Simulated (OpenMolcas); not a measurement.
**SiS (SMILES [Si-]#[S+]): a chain of runs**

Wanted: a series of 9 runs (HF/cc-pVTZ, CASSCF(10,8)/cc-pVTZ, CASPT2(10,8)/cc-pVTZ, CASPT2[IPEA 0](10,8)/cc-pVTZ, SC-NEVPT2(10,8)/cc-pVTZ, PC-NEVPT2(10,8)/cc-pVTZ, MC-PDFT[tPBE](10,8)/cc-pVTZ, MC-PDFT[ftPBE](10,8)/cc-pVTZ, and more) of SiS. 

Program for the calculation: OpenMolcas 26.06.

### 1 The molecule

SiS has 2 atoms, charge 0, and is taken as a singlet. As SMILES, `[Si-]#[S+]`. The bond length is the measured one.

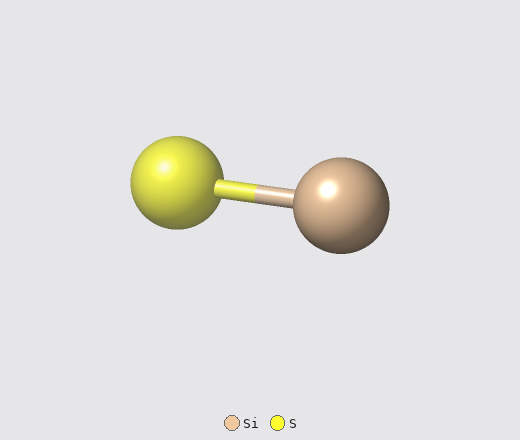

The structure, seen from a chosen angle (silicon light orange, sulfur yellow).

### 2 A single-point energy at HF/cc-pVTZ (run 1)

File step1.input:

```
&GATEWAY
  BasLib = $CurrDir
  Coord
  2
  angstrom
  Si       0.000000       0.000000       0.000000
  S        0.000000       0.000000       1.929321
  Basis = cc-pVTZ
  Group = NoSym

&SEWARD

&SCF
  PrOrbitals = 1
```

The basis set cc-pVTZ is read from a file made from the Basis Set Exchange's data (not shown).

Launch:

```
$ export MOLCAS_MEM=1860
$ pymolcas step1.input > step1.log
```

Output (excerpt; [...] marks lines left out):

```text
--- Start Module: gateway ---
[...]
--- Stop Module: gateway /rc=_RC_ALL_IS_WELL_ ---
--- Start Module: seward ---
[...]
      Basis functions           68
--- Stop Module: seward /rc=_RC_ALL_IS_WELL_ ---
[...]
--- Start Module: scf ---
[...]
       Convergence after  10 Iterations
[...]
::    Total SCF energy                               -686.5064901515
[...]
      Total spin, S                                     0.0000000000
[...]
      Total electronic charge=   30.000000
      Total            charge=   -0.000000
[...]
      Dipole Moment (debye):
      Origin of the operator (angstrom)=    0.0000    0.0000    1.0289
                   X= -2.8009E-15               Y= -4.0832E-16               Z= -2.2812E+00           Total=  2.2812E+00
      Quadrupole Moment (debye*angstrom):
[...]
--- Stop Module: scf /rc=_RC_ALL_IS_WELL_ ---
[...]
```

Run time: 2.4 s. Hardware: 1 thread of Arm Neoverse V1, shared host; peak memory 0.41 GiB.

### 3 A single-point energy at CASSCF(10,8)/cc-pVTZ (run 2)

File step2.inp:

```
>>> EXPORT MOLCAS_PRINT=2

&GATEWAY
  BasLib=$CurrDir
  Coord
  2
  angstrom
  Si       0.000000       0.000000       0.000000
  S        0.000000       0.000000       1.929321
  Basis=cc-pVTZ
  Group=NoSym

&SEWARD

&RASSCF
  FileOrb=$CurrDir/step1.ScfOrb
  Spin=1
  Nactel=10 0 0
  Inactive=10
  Ras2=8
  OrbListing=Few
```

The basis set cc-pVTZ is read from a file made from the Basis Set Exchange's data (not shown).

Launch:

```
$ export MOLCAS_MEM=1860
$ pymolcas step2.inp > step2.log
```

Output (excerpt; [...] marks lines left out):

```text
--- Start Module: gateway ---
[...]
--- Stop Module: gateway /rc=_RC_ALL_IS_WELL_ ---
--- Start Module: seward ---
[...]
      Basis functions           68
--- Stop Module: seward /rc=_RC_ALL_IS_WELL_ ---
[...]
--- Start Module: rasscf ---
[...]
      Number of active orbitals                  8
[...]
      Spin quantum number                      0.0
[...]
      Active orbitals                            8
[...]
      Number of CSFs                          1176
[...]
      Number of root(s) required                 1
[...]
      Convergence after 18 iterations
[...]
      printout of CI-coefficients larger than  0.05 for root  1
      energy=    -686.578080
      conf/sym  11111111     Coeff  Weight
             1  22222000  -0.96775 0.93654
             6  22220020   0.10043 0.01009
            14  222udud0  -0.09120 0.00832
            15  222uudd0   0.07463 0.00557
            65  2u22u0dd  -0.06702 0.00449
            91  22202200   0.10043 0.01009
[...]
      Natural orbitals and occupation numbers for root  1
      sym 1:   1.995976   1.971598   1.992927   1.953928   1.953928   0.052368   0.052368   0.026908
      ************************************************************************************************************************
      *                                                    Final results                                                     *
[...]
::    RASSCF root number  1 Total energy:   -686.57808022
[...]
      Total electronic charge=   30.000000
      Total            charge=   -0.000000
[...]
      Dipole Moment (debye):
      Origin of the operator (angstrom)=    0.0000    0.0000    1.0289
                   X= -1.9286E-14               Y= -2.8747E-15               Z= -1.4176E+00           Total=  1.4176E+00
      Quadrupole Moment (debye*angstrom):
[...]
--- Stop Module: rasscf /rc=_RC_ALL_IS_WELL_ ---
[...]
```

Run time: 4.5 s. Hardware: 1 thread of Arm Neoverse V1, shared host; peak memory 0.41 GiB.

Runs 3 to 6 aren't shown in full; the table further down has their settings and results.

### 4 The energy at MC-PDFT[tPBE](10,8)/cc-pVTZ (run 7)

File step7.inp:

```
&GATEWAY
  BasLib=$CurrDir
  Coord
  2
  angstrom
  Si       0.000000       0.000000       0.000000
  S        0.000000       0.000000       1.929321
  Basis=cc-pVTZ
  Group=NoSym

&SEWARD

&RASSCF
  FileOrb=$CurrDir/step2.RasOrb
  Spin=1
  Nactel=10 0 0
  Inactive=10
  Ras2=8
  OrbListing=Few

&MCPDFT
  KSDFT=T:PBE
```

The basis set cc-pVTZ is read from a file made from the Basis Set Exchange's data (not shown).

Launch:

```
$ export MOLCAS_MEM=1860
$ pymolcas step7.inp > step7.log
```

Output (excerpt; [...] marks lines left out):

```text
--- Start Module: gateway ---
[...]
--- Stop Module: gateway /rc=_RC_ALL_IS_WELL_ ---
[...]
      Basis functions           68
[...]
--- Start Module: rasscf ---
[...]
      Number of active orbitals                  8
[...]
      Spin quantum number                      0.0
[...]
      Active orbitals                            8
[...]
      Number of CSFs                          1176
[...]
      Number of root(s) required                 1
[...]
      Convergence after  6 iterations
[...]
      printout of CI-coefficients larger than  0.05 for root  1
      energy=    -686.578080
      conf/sym  11111111     Coeff  Weight
             1  22222000  -0.96775 0.93653
             6  22220020   0.10045 0.01009
            14  222udud0  -0.09123 0.00832
            15  222uudd0   0.07464 0.00557
            65  2u22u0dd  -0.06701 0.00449
            91  22202200   0.10045 0.01009
[...]
      Natural orbitals and occupation numbers for root  1
      sym 1:   1.995974   1.971606   1.992920   1.953919   1.953919   0.052377   0.052377   0.026908
      ************************************************************************************************************************
      *                                                    Final results                                                     *
[...]
::    RASSCF root number  1 Total energy:   -686.57808022
[...]
      Total electronic charge=   30.000000
      Total            charge=   -0.000000
[...]
      Dipole Moment (debye):
      Origin of the operator (angstrom)=    0.0000    0.0000    1.0289
                   X=  8.8988E-15               Y= -4.7788E-16               Z= -1.4175E+00           Total=  1.4175E+00
      Quadrupole Moment (debye*angstrom):
[...]
--- Stop Module: rasscf /rc=_RC_ALL_IS_WELL_ ---
[...]
--- Start Module: mcpdft ---
[...]
 ###    WARNING: Deprecation warning: KSDF should be replaced                ###
 ###    with FUNC keyword                                                    ###
 ###############################################################################
[...]
::    MCPDFT root number  1 Total energy:   -687.37801898
--- Stop Module: mcpdft /rc=_RC_ALL_IS_WELL_ ---
[...]
```

Run time: 3.6 s. Hardware: 1 thread of Arm Neoverse V1, shared host; peak memory 0.41 GiB.

Run 8 isn't shown in full; the table further down has it.

(Part 1 of 2 ends here.)
